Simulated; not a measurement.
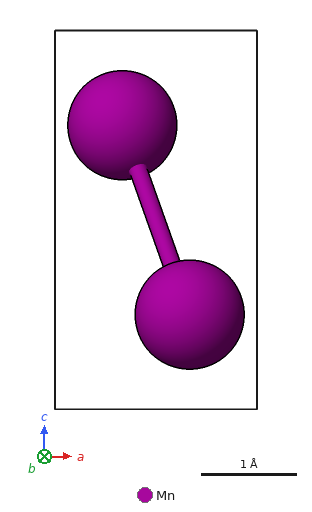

Crystalline Mn (built on the hcp type), before the relaxation. A ball-and-stick model of the cell of the calculation, seen along the b axis.

The calculation used DFT r2SCAN, scalar-relativistic, plane waves, PAW.

Input file:
```yaml
crystal:
  lattice:
    - [2.4547655756, 0.0, 0.0]
    - [-1.2273827878, 2.1258893488, 0.0]
    - [0.0, 0.0, 3.9877048049]
  atoms:
    - { symbol: Mn, position: [0.3333333333, 0.6666666667, 0.75], spin: 1.73 }
    - { symbol: Mn, position: [0.6666666667, 0.3333333333, 0.25], spin: -1.73 }
basis:
  ecutwfc: 600
  ecutrho_ratio: 5
kpoints:
  mp_grid: { grid: [20, 20, 10] }
hamiltonian:
  xc: r2scan
scf:
  occupations: { method: gaussian, width: 0.05 }
output:
  forces: true
  stress: true
  eigenvalues: true
  populations: true
magnetization:
  spin_polarized: true
relax:
  f_tol: 0.01
  max_steps: 40
  cell: { stress_tol: 0.1, fix: [volume] }
checkpoint:
  read: start.run
  write: ck
  compress: false
  write_wavefunctions: false
  write_every: 100000
```

Where does the relaxation end?

Answer. No atom moves by more than 0.005 Å relative to the cell. The drawn cell changes at constant volume: a = b 2.455 → 2.446 Å (−0.4 %), c 3.988 → 4.017 Å (+0.7 %). Some distances before and after: Mn1–Mn2 2.446 → 2.455 Å, Mn1–Mn1 2.455 → 2.446 Å. The space group stays P6_3/mmc (No. 194). Over 2 accepted moves (3 points after the start) the energy falls by 2.2 meV per cell of the calculation. All forces vanish by symmetry, so only the cell relaxes. The pressure goes from 16.66 to 16.83 GPa. At 1 point the geometry stayed and the basis and grid were re-selected for the new cell (energy shift of less than 0.05 meV per cell of the calculation at most each time). The run took about 5 core-minutes on a shared host.

Final geometry:

```xyz
2
Lattice="2.4459 0.0000 0.0000 -1.2230 2.1182 0.0000 0.0000 0.0000 4.0165" Properties=species:S:1:pos:R:3 pbc="T T T"
Mn    0.0000    1.4122    3.0124
Mn    1.2230    0.7061    1.0041
```
